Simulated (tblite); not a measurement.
# C$_{3}$H$_{11}$PSSi$_{2}$: geometry relaxation

C$_{3}$H$_{11}$PSSi$_{2}$, computed with GFN2-xTB geometry optimisation, gas phase (tblite 0.8.0).

It belongs to a series of runs on one base structure; here: constitutional isomer.

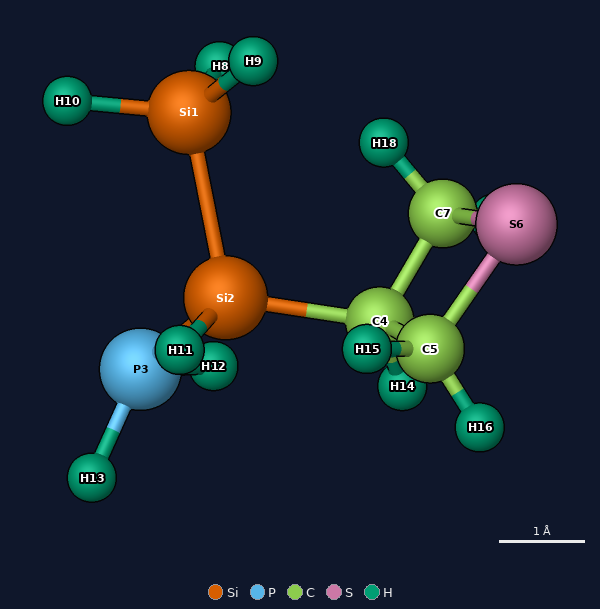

Figure 1. The starting structure (ball-and-stick view, seen at a tilt; atoms are numbered from 1 in the order of the input).

### Input file
```
{"job": {"kind": "relax", "xc": "GFN2-xTB", "basis": "xTB"}, "charge": 0, "multiplicity": 1}
Si     1.627100     1.577100     0.431400
Si     0.765100    -0.212700    -0.614100
P      2.067100    -1.922600    -0.088100
C     -0.978100    -0.491400    -0.049100
C     -2.005000     0.009200    -1.026600
S     -2.655400     1.201600     0.154700
C     -1.338800     0.407500     1.103500
H      1.794900     1.271400     1.855000
H      0.714600     2.698000     0.208400
H      2.950500     1.802000    -0.155800
H      0.790000    -0.029900    -2.054800
H      1.613700    -2.561300     1.125700
H      2.270000    -2.832200    -1.177600
H     -1.158700    -1.557600     0.208900
H     -1.553900     0.486500    -1.930100
H     -2.741100    -0.769700    -1.303700
H     -1.657300    -0.169500     1.995900
H     -0.513600     1.099900     1.304700
```

The first line tells a small driver script what to run in tblite; the rest is the geometry in Å.

Machine: 1 CPU thread, shared host.

Run as:
```bash
OMP_NUM_THREADS=1 python <driver script> task.json out
```

### Output
```
step      E/eV     max force
  0    -576.08727    1.632
  1    -576.29484    1.580
  2    -576.59407    1.444
  3    -576.83547    1.232
  4    -576.96889    0.763
  5    -577.00852    0.485
  6    -577.03615    0.356
  7    -577.04641    0.314
  8    -577.06840    0.429
  9    -577.08008    0.316
 10    -577.09401    0.332
 11    -577.10884    0.311
 12    -577.12605    0.356
 13    -577.13743    0.366
 14    -577.14369    0.245
 15    -577.14753    0.134
 16    -577.15080    0.170
 17    -577.15420    0.150
 18    -577.15735    0.160
 19    -577.16012    0.110
 20    -577.16289    0.177
 21    -577.16595    0.199
 22    -577.16939    0.180
 23    -577.17271    0.144
 24    -577.17518    0.106
 25    -577.17704    0.113
 26    -577.17888    0.133
 27    -577.18082    0.157
 28    -577.18311    0.130
 29    -577.18592    0.157
 30    -577.18871    0.137
 31    -577.19084    0.121
 32    -577.19246    0.119
 33    -577.19394    0.111
 34    -577.19552    0.117
 35    -577.19704    0.078
 36    -577.19816    0.061
 37    -577.19891    0.064
 38    -577.19955    0.073
 39    -577.20023    0.069
 40    -577.20088    0.072
 41    -577.20140    0.050
 42    -577.20175    0.041
 43    -577.20202    0.037
 44    -577.20231    0.065
 45    -577.20266    0.072
 46    -577.20309    0.055
 47    -577.20359    0.048
 48    -577.20411    0.051
 49    -577.20462    0.071
 50    -577.20510    0.069
 51    -577.20559    0.055
 52    -577.20616    0.074
 53    -577.20691    0.085
 54    -577.20787    0.102
 55    -577.20891    0.103
 56    -577.20975    0.074
 57    -577.21040    0.059
 58    -577.21115    0.081
 59    -577.21243    0.126
 60    -577.21480    0.180
 61    -577.21837    0.231
 62    -577.22206    0.205
 63    -577.21591    0.553
 64    -577.22643    0.092
 65    -577.22767    0.090
 66    -577.23025    0.126
 67    -577.23235    0.123
 68    -577.23468    0.089
 69    -577.23607    0.079
 70    -577.23732    0.095
 71    -577.23851    0.121
 72    -577.24003    0.127
 73    -577.24155    0.096
 74    -577.24331    0.081
 75    -577.24424    0.074
 76    -577.24562    0.086
 77    -577.24667    0.074
 78    -577.24766    0.069
 79    -577.24844    0.075
 80    -577.24932    0.089
 81    -577.25022    0.071
 82    -577.25106    0.066
 83    -577.25161    0.069
 84    -577.25222    0.074
 85    -577.25285    0.057
 86    -577.25336    0.051
 87    -577.25379    0.053
 88    -577.25431    0.051
 89    -577.25499    0.068
 90    -577.25583    0.064
 91    -577.25679    0.067
 92    -577.25775    0.063
 93    -577.25849    0.053
 94    -577.25895    0.070
 95    -577.25931    0.055
 96    -577.25975    0.050
 97    -577.26043    0.063
 98    -577.26118    0.054
 99    -577.26175    0.035
100    -577.26205    0.033
101    -577.26229    0.032
102    -577.26257    0.036
103    -577.26290    0.038
104    -577.26320    0.039
105    -577.26345    0.033
106    -577.26365    0.035
107    -577.26383    0.033
108    -577.26399    0.029
109    -577.26411    0.027
110    -577.26424    0.024
111    -577.26441    0.036
112    -577.26462    0.059
113    -577.26493    0.051
114    -577.26550    0.042
115    -577.26601    0.059
116    -577.26678    0.070
117    -577.26772    0.088
118    -577.26890    0.084
119    -577.27025    0.140
120    -577.27022    0.193
121    -577.27224    0.162
122    -577.27348    0.064
123    -577.27452    0.050
124    -577.27606    0.097
125    -577.27670    0.064
126    -577.27744    0.082
127    -577.27981    0.070
128    -577.28074    0.069
129    -577.28155    0.060
130    -577.28223    0.056
131    -577.28286    0.054
132    -577.28349    0.077
133    -577.28424    0.062
134    -577.28478    0.053
135    -577.28514    0.059
136    -577.28537    0.043
137    -577.28555    0.031
138    -577.28570    0.023
139    -577.28583    0.029
140    -577.28600    0.029
141    -577.28619    0.032
142    -577.28641    0.038
143    -577.28671    0.040
144    -577.28710    0.044
145    -577.28761    0.066
146    -577.28818    0.076
147    -577.28868    0.060
148    -577.28906    0.048
149    -577.28934    0.042
150    -577.28959    0.065
151    -577.28985    0.051
152    -577.29016    0.040
153    -577.29042    0.041
154    -577.29077    0.045
155    -577.29112    0.038
156    -577.29138    0.041
157    -577.29155    0.040
158    -577.29166    0.030
159    -577.29177    0.025
160    -577.29191    0.030
161    -577.29208    0.033
162    -577.29225    0.028
163    -577.29238    0.019
164    -577.29246    0.015
165    -577.29251    0.017
166    -577.29255    0.014
167    -577.29263    0.025
168    -577.29274    0.032
169    -577.29289    0.031
170    -577.29306    0.026
171    -577.29322    0.030
172    -577.29339    0.030
173    -577.29354    0.027
174    -577.29369    0.028
175    -577.29384    0.031
176    -577.29407    0.037
177    -577.29444    0.049
178    -577.29505    0.072
179    -577.29602    0.093
180    -577.29756    0.116
181    -577.29985    0.155
182    -577.29277    0.539
183    -577.30250    0.213
184    -577.30600    0.183
185    -577.30789    0.149
186    -577.31100    0.100
187    -577.31337    0.112
188    -577.31560    0.104
189    -577.31687    0.117
190    -577.31797    0.085
191    -577.31820    0.132
192    -577.31925    0.072
193    -577.31976    0.054
194    -577.32058    0.054
195    -577.32153    0.074
196    -577.32226    0.067
197    -577.32301    0.058
198    -577.32379    0.060
199    -577.32472    0.081
200    -577.32597    0.088
201    -577.32633    0.127
202    -577.32808    0.097
203    -577.32929    0.054
204    -577.33019    0.086
205    -577.33086    0.075
206    -577.33176    0.076
207    -577.33321    0.091
208    -577.33209    0.272
209    -577.33295    0.151
210    -577.33422    0.112
211    -577.33506    0.044
212    -577.33554    0.083
213    -577.33617    0.106
214    -577.33761    0.062
215    -577.33799    0.075
216    -577.33853    0.065
217    -577.33881    0.047
218    -577.33911    0.052
219    -577.33924    0.039
220    -577.33951    0.033
221    -577.33983    0.034
222    -577.34021    0.042
223    -577.34059    0.051
224    -577.34105    0.050
225    -577.34160    0.058
226    -577.34227    0.070
227    -577.34304    0.073
228    -577.34417    0.084
229    -577.34588    0.085
230    -577.34751    0.101
231    -577.35025    0.107
232    -577.35105    0.170
233    -577.35358    0.120
234    -577.35550    0.100
235    -577.35830    0.095
236    -577.35411    0.318
237    -577.36149    0.076
238    -577.36278    0.059
239    -577.36451    0.129
240    -577.36514    0.066
241    -577.36591    0.040
242    -577.36719    0.045
243    -577.36787    0.063
244    -577.36847    0.073
245    -577.36941    0.069
246    -577.37050    0.060
247    -577.37139    0.062
248    -577.37198    0.048
249    -577.37232    0.033
250    -577.37256    0.034
251    -577.37280    0.037
252    -577.37304    0.040
253    -577.37327    0.026
254    -577.37341    0.028
255    -577.37357    0.024
256    -577.37374    0.026
257    -577.37385    0.019
258    -577.37393    0.017
259    -577.37398    0.018
260    -577.37403    0.020
261    -577.37408    0.021
262    -577.37414    0.021
263    -577.37420    0.021
264    -577.37427    0.020
265    -577.37433    0.022
266    -577.37440    0.022
267    -577.37449    0.029
268    -577.37459    0.034
269    -577.37470    0.030
270    -577.37480    0.022
271    -577.37488    0.020
272    -577.37494    0.025
273    -577.37500    0.023
274    -577.37505    0.024
275    -577.37509    0.014
276    -577.37511    0.013
277    -577.37514    0.012
278    -577.37517    0.013
279    -577.37519    0.012
280    -577.37522    0.014
281    -577.37526    0.013
282    -577.37530    0.015
283    -577.37536    0.017
284    -577.37541    0.016
285    -577.37546    0.017
286    -577.37550    0.016
287    -577.37555    0.012
288    -577.37559    0.014
289    -577.37562    0.013
290    -577.37564    0.010
291    -577.37565    0.011
292    -577.37567    0.009
```

### Trajectory as extended XYZ (Å, eV, eV/Å), 6 of the 293 frames kept, from step=0 to step=292
```
18
Properties=species:S:1:pos:R:3:forces:R:3 step=0 energy=-576.08727
Si    1.6271    1.5771    0.4314    0.7430   0.5980   0.2800
Si    0.7651   -0.2127   -0.6141    0.7000  -0.9970  -0.6620
P     2.0671   -1.9226   -0.0881    1.5770  -0.1000   0.4100
C    -0.9781   -0.4914   -0.0491   -0.3630  -1.5220   0.1690
C    -2.0050    0.0092   -1.0266   -0.2610  -0.2820  -1.1400
S    -2.6554    1.2016    0.1547   -0.5960   0.5610   0.2420
C    -1.3388    0.4075    1.1035    0.0500  -0.3800   0.6760
H     1.7949    1.2714    1.8550    0.0510   0.2160   0.0400
H     0.7146    2.6980    0.2084    0.1930   0.2430   0.1000
H     2.9505    1.8020   -0.1558   -0.0660   0.2250   0.1140
H     0.7900   -0.0299   -2.0548   -0.0390  -0.1930  -0.3780
H     1.6137   -2.5613    1.1257   -0.1540  -0.0270  -1.5360
H     2.2700   -2.8322   -1.1776   -0.9270   0.2030   1.1050
H    -1.1587   -1.5576    0.2089    0.0720   0.4140  -0.1390
H    -1.5539    0.4865   -1.9301   -0.6480  -0.3150   0.5170
H    -2.7411   -0.7697   -1.3037    0.2150   0.5900  -0.1240
H    -1.6573   -0.1695    1.9959    0.0390   0.7440  -0.2890
H    -0.5136    1.0999    1.3047   -0.5870   0.0230   0.6150
18
Properties=species:S:1:pos:R:3:forces:R:3 step=58 energy=-577.21115
Si    1.8010    1.7484    0.3906   -0.0170   0.0300   0.0100
Si    0.9278   -0.1916   -0.5641   -0.0660  -0.0180  -0.0430
P     2.1953   -2.0005   -0.0849    0.0280  -0.0150  -0.0060
C    -0.9089   -0.5723   -0.0892    0.0330  -0.0070   0.0350
C    -1.9638   -0.0199   -1.0570    0.0570  -0.0160   0.0500
S    -2.6025    1.1707    0.1781    0.0060  -0.0150  -0.0230
C    -1.3998    0.1916    1.1478   -0.0040  -0.0050  -0.0120
H     2.0263    1.6698    1.8392    0.0070  -0.0550  -0.0390
H     0.8831    2.8674    0.1787    0.0060   0.0160  -0.0200
H     3.0799    2.0717   -0.2428   -0.0200   0.0150   0.0230
H     0.9008   -0.1605   -2.0410    0.0230  -0.0010  -0.0240
H     1.4404   -2.4256    0.9917    0.0040   0.0310   0.0210
H     1.5196   -2.8415   -0.9473   -0.0030  -0.0150   0.0000
H    -1.0291   -1.6527    0.0410   -0.0050   0.0070   0.0130
H    -1.5839    0.4769   -1.9483   -0.0050   0.0040   0.0420
H    -2.7306   -0.7414   -1.3415    0.0090   0.0590   0.0170
H    -1.8978   -0.4189    1.9009   -0.0330   0.0010  -0.0400
H    -0.6664    0.8345    1.6365   -0.0170  -0.0170  -0.0050
18
Properties=species:S:1:pos:R:3:forces:R:3 step=117 energy=-577.26772
Si    1.7014    1.7583    0.2568   -0.0020  -0.0490  -0.0310
Si    0.9058   -0.2407   -0.6615    0.0110   0.0030  -0.0220
P     2.2004   -1.9891   -0.0548   -0.0320   0.0020   0.0420
C    -0.9415   -0.6357   -0.2657   -0.0200  -0.0250   0.0030
C    -1.9223    0.2488   -1.0376    0.0430  -0.0590  -0.0490
S    -2.1573    1.3584    0.3966    0.0250  -0.0290   0.0220
C    -1.3787   -0.1372    1.1136   -0.0360  -0.0360   0.0250
H     2.0718    1.5679    1.6654   -0.0240   0.0320  -0.0210
H     0.7085    2.8246    0.1642    0.0020   0.0050   0.0310
H     2.9023    2.2015   -0.4543   -0.0130  -0.0220   0.0110
H     0.9380   -0.3082   -2.1360    0.0090   0.0050  -0.0400
H     2.0201   -1.8185    1.3058    0.0120   0.0100  -0.0070
H     1.2115   -2.9542   -0.1053    0.0010   0.0230  -0.0150
H    -1.1359   -1.7037   -0.4183   -0.0010   0.0250   0.0430
H    -1.5297    0.7516   -1.9181   -0.0320   0.0350   0.0070
H    -2.8632   -0.2493   -1.2807    0.0480   0.0580   0.0000
H    -2.1474   -0.7524    1.5841    0.0380   0.0000   0.0090
H    -0.5926    0.0842    1.8342   -0.0270   0.0230  -0.0090
18
Properties=species:S:1:pos:R:3:forces:R:3 step=175 energy=-577.29384
Si    1.6157    1.7577    0.0706   -0.0020   0.0070  -0.0100
Si    0.9319   -0.3300   -0.7185    0.0050  -0.0100   0.0020
P     2.0412   -2.0741    0.1893   -0.0290  -0.0050   0.0020
C    -0.9483   -0.6352   -0.4355   -0.0050  -0.0020   0.0130
C    -1.8178    0.5297   -0.9102   -0.0050   0.0150  -0.0050
S    -2.0175    1.1669    0.7936    0.0030  -0.0050  -0.0080
C    -1.3591   -0.5237    1.0353   -0.0050  -0.0040   0.0060
H     1.9763    1.7103    1.4906   -0.0100   0.0010   0.0030
H     0.5735    2.7653   -0.1046    0.0080   0.0300   0.0000
H     2.7958    2.2013   -0.6729    0.0170   0.0010   0.0050
H     1.0916   -0.5289   -2.1736   -0.0110   0.0100   0.0000
H     2.2989   -1.4482    1.3952    0.0030  -0.0130  -0.0030
H     0.9226   -2.7085    0.6992    0.0190   0.0100   0.0070
H    -1.2446   -1.5882   -0.8838    0.0040  -0.0180   0.0030
H    -1.3522    1.2471   -1.5831    0.0030  -0.0090   0.0060
H    -2.7863    0.2285   -1.3082   -0.0100   0.0010  -0.0100
H    -2.1666   -1.1969    1.3261    0.0200   0.0010   0.0040
H    -0.5637   -0.5667    1.7787   -0.0040  -0.0090  -0.0180
18
Properties=species:S:1:pos:R:3:forces:R:3 step=234 energy=-577.35550
Si    1.5573    1.6454    0.2393   -0.0230  -0.0660   0.0310
Si    0.7940   -0.3555   -0.7047    0.0230   0.0250  -0.0270
P     1.8611   -2.2326   -0.0750   -0.0020   0.0560   0.0830
C    -1.0653   -0.6752   -0.3609   -0.0150   0.0060  -0.0100
C    -1.9218    0.4507   -0.9353    0.0200   0.0100  -0.0020
S    -2.0292    1.2813    0.6921    0.0590  -0.0550  -0.0020
C    -1.4373   -0.4062    1.0970   -0.0400  -0.0150  -0.0560
H     1.0654    1.8178    1.6077    0.0140   0.0420  -0.0030
H     1.1693    2.7994   -0.5688   -0.0110   0.0160   0.0190
H     3.0222    1.6039    0.3113    0.0110   0.0260  -0.0100
H     0.8704   -0.3779   -2.1794    0.0170  -0.0260  -0.0450
H     3.0894   -1.5988   -0.0263   -0.0150  -0.0680  -0.0040
H     1.6494   -2.0458    1.2833    0.0260  -0.0150  -0.0620
H    -1.3729   -1.6663   -0.7048    0.0270  -0.0210  -0.0080
H    -1.4577    1.0617   -1.7070   -0.0390   0.0290   0.0310
H    -2.9149    0.1426   -1.2594   -0.0230  -0.0110   0.0010
H    -2.2685   -1.0106    1.4627    0.0290   0.0230   0.0190
H    -0.6198   -0.4276    1.8165   -0.0560   0.0430   0.0450
18
Properties=species:S:1:pos:R:3:forces:R:3 step=292 energy=-577.37567
Si    1.5181    1.6495    0.2323    0.0060  -0.0020  -0.0070
Si    0.8145   -0.3979   -0.6575    0.0020  -0.0020   0.0040
P     1.7381   -2.2683    0.1886   -0.0080   0.0010  -0.0050
C    -1.0699   -0.6606   -0.4112   -0.0040   0.0050  -0.0030
C    -1.8663    0.5290   -0.9428   -0.0060   0.0020   0.0000
S    -1.9472    1.2865    0.7207    0.0030   0.0000  -0.0030
C    -1.4863   -0.4552    1.0450    0.0010   0.0030   0.0030
H     1.2820    1.7252    1.6759   -0.0040  -0.0010   0.0040
H     0.8512    2.7778   -0.4146    0.0010  -0.0010   0.0010
H     2.9636    1.8030    0.0254   -0.0020   0.0000  -0.0010
H     0.9915   -0.5358   -2.1188    0.0030   0.0000  -0.0060
H     3.0177   -1.9080   -0.1823    0.0030   0.0020   0.0010
H     1.9113   -1.7710    1.4671    0.0020   0.0010   0.0050
H    -1.3957   -1.6210   -0.8208    0.0040   0.0010  -0.0030
H    -1.3763    1.1591   -1.6817    0.0020  -0.0010   0.0030
H    -2.8722    0.2803   -1.2810   -0.0020  -0.0040  -0.0010
H    -2.3704   -1.0200    1.3409    0.0000  -0.0020   0.0020
H    -0.7126   -0.5662    1.8032    0.0010  -0.0030   0.0040
```

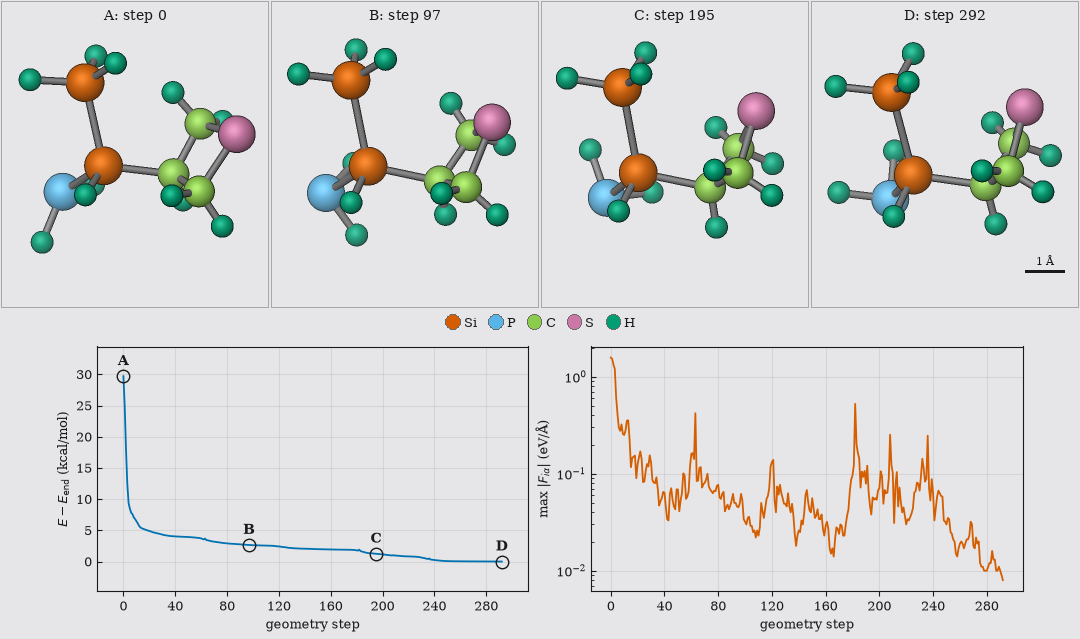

Figure 2. Frames of the relaxation (ball-and-stick view, seen at a tilt) above the curves, on which the letters mark them (steps are counted from 0).

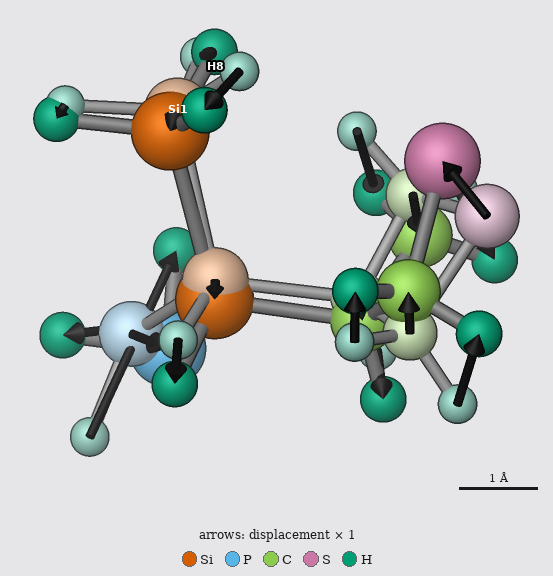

Figure 3. Start (faint) and end (solid) with the displacements as black arrows, at true length (ball-and-stick view, seen at a tilt). The two geometries are laid on each other by the best rigid fit. H13 moves most after the best rigid fit: 2.85 Å. Largest moves by element: H 2.85 Å, S 1.04 Å, C 0.75 Å, P 0.63 Å, Si 0.43 Å. Among the contacts that change: Si1–Si2 2.245 → 2.341 Å, Si2–C4 1.854 → 1.918 Å, P3–H12 1.445 → 1.380 Å, P3–H13 1.434 → 1.383 Å. Among the angles that change: H12–P3–H13 113.7° → 92.2°, Si2–P3–H13 113.1° → 95.7°, Si2–P3–H12 110.9° → 93.6°. After 292 geometry steps the energy has fallen by 29.7 kcal/mol. The largest force component goes from 1.6 to 0.008 eV/Å. (Atoms are counted from 1 in the order of the input.)

### Summary

```csv
quantity,value
outcome,converged
total energy,−577.3757 eV
wall time,3 s
peak memory,0.18 GiB
```

Hardware used: one thread of Arm Neoverse V1. The machine was shared with other jobs.
